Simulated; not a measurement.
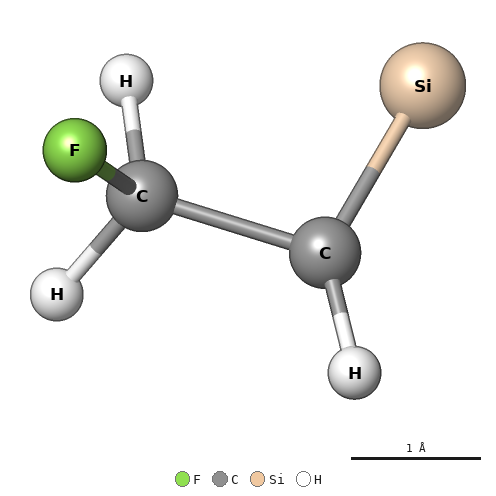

Rendered structure (ball-and-stick style). Every bond is drawn as one stick, whatever its order.

The computed structure is the end point of a PBE0-D4/def2-TZVP optimisation. No frequency run is at hand to confirm it as a minimum.

What does the picture show?

Formula C₂H₃FSi. This geometry has C1 symmetry. Coordination: 1 C tetrahedral; 1 C trigonal planar.

More results for the same structure follow; atom numbers are the same in all pictures, views and colours differ.

Electronic properties

No frequency run is at hand to confirm it as a minimum. Level of theory: RKS PBE0-D4/def2-TZVPP.

Predict the main results.

- HOMO energy (Kohn–Sham orbital): −6.84 eV
- LUMO energy (Kohn–Sham orbital): −2.42 eV
- HOMO–LUMO gap: 4.42 eV
- dispersion correction: −11.0 kJ/mol

Dipole moment

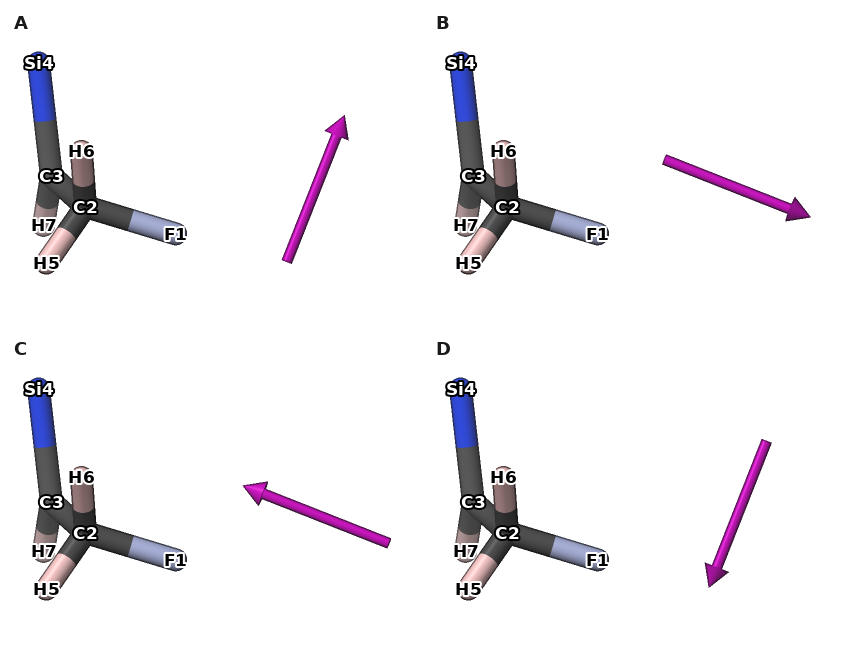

The same molecule four times, each with an arrow. No frequency run is at hand to confirm it as a minimum. Properties computed with RKS PBE0-D4/def2-TZVP.

Question: Which arrow points along the dipole moment, from the negative to the positive end?

Answer: C. The dipole moment is 1.88 D; it points from the side of F1 to the side of Si4 (the outermost atoms at the two ends).

Charges

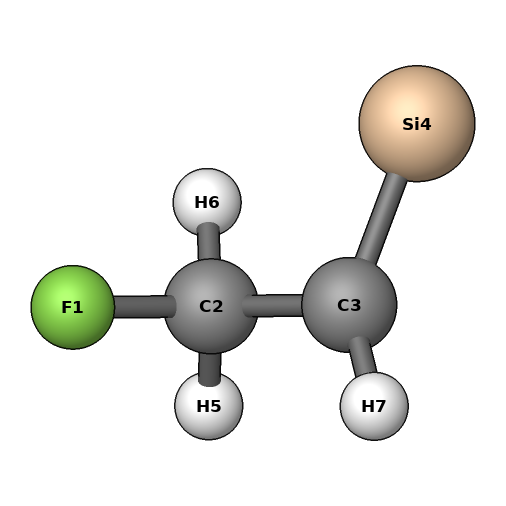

The questions are on Mulliken charges. No frequency run is at hand to confirm it as a minimum. Level of theory: RKS PBE0-D4/def2-TZVP.

List the Mulliken charges.

| atom | value (e) |
| --- | --- |
| F1 | −0.22 |
| C2 | 0.04 |
| C3 | −0.29 |
| Si4 | 0.12 |
| H5 | 0.12 |
| H6 | 0.09 |
| H7 | 0.14 |

Mulliken values depend strongly on the basis set and can even reverse the polarity of a bond.

Wall-clock times with 7 atoms in the input: PBE0-D4/def2-TZVPP, 3 s; PBE0-D4/def2-TZVP, 35 s. They ran on 2 threads of Arm Neoverse V2. Launch command: `dft run in.yaml --threads 2 --pin off --events-out ev --progress --plain --max-ram 4352MiB`. This isn't a like-for-like benchmark. The hosts were shared, so the times are rough. The program was a development build.
